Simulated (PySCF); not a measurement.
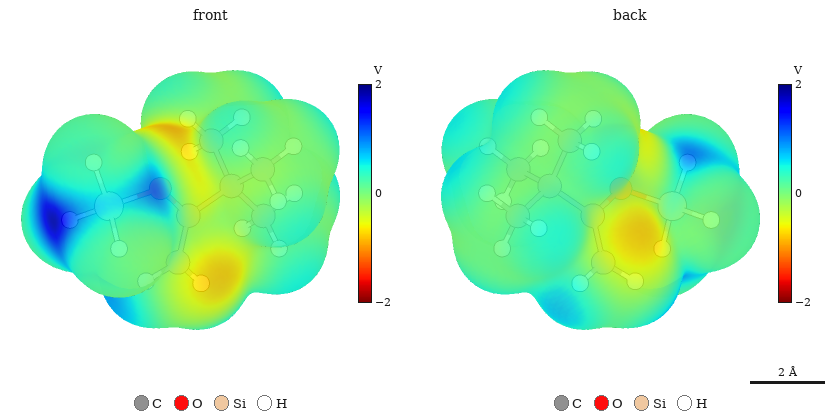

*C6H14OSi. The molecular electrostatic potential painted on the density surface at 0.002 e/bohr³, seen from the front and from behind; the colour scale runs from red (negative) to blue (positive).*

Geometry: PBE0-D3(BJ)/def2-SVP.

Method: PBE0/pcSseg-1, SCF density, gas phase, non-relativistic (PySCF 2.14.0).

```xyz
22

C     0.4686   -2.2541   -0.7929
C     0.0873   -1.0074   -0.4835
O     0.9465   -0.0780    0.0123
Si    2.5806   -0.2729    0.3456
C    -1.3127   -0.4381   -0.6265
C    -1.2500    0.7659   -1.5771
C    -1.7888    0.0258    0.7573
C    -2.2899   -1.4714   -1.1796
H     1.5010   -2.5874   -0.6600
H    -0.2394   -2.9792   -1.1885
H     3.3324   -0.6358   -0.8919
H     3.0255    1.0489    0.8596
H     2.7849   -1.3333    1.3765
H    -0.5447    1.5224   -1.2057
H    -0.9248    0.4562   -2.5824
H    -2.2436    1.2322   -1.6665
H    -1.0923    0.7599    1.1856
H    -1.8633   -0.8247    1.4525
H    -2.7825    0.4943    0.6805
H    -2.3705   -2.3482   -0.5191
H    -3.2919   -1.0243   -1.2662
H    -1.9904   -1.8175   -2.1805
```

> Which sites attract a positive test charge, and which a negative one?

A positive charge is drawn to the negative regions and a negative charge to the positive ones. The most negative region (about −0.8 V) lies over C1 and O3, the most positive (about +1.6 V) over Si4.

Cost: the PBE0/pcSseg-1 NMR shielding run behind this (22 atoms in its input) took 89 s of wall time on one thread of Arm Neoverse N1, with a peak memory of 0.91 GiB. The host was shared with other jobs, which can slow a run.
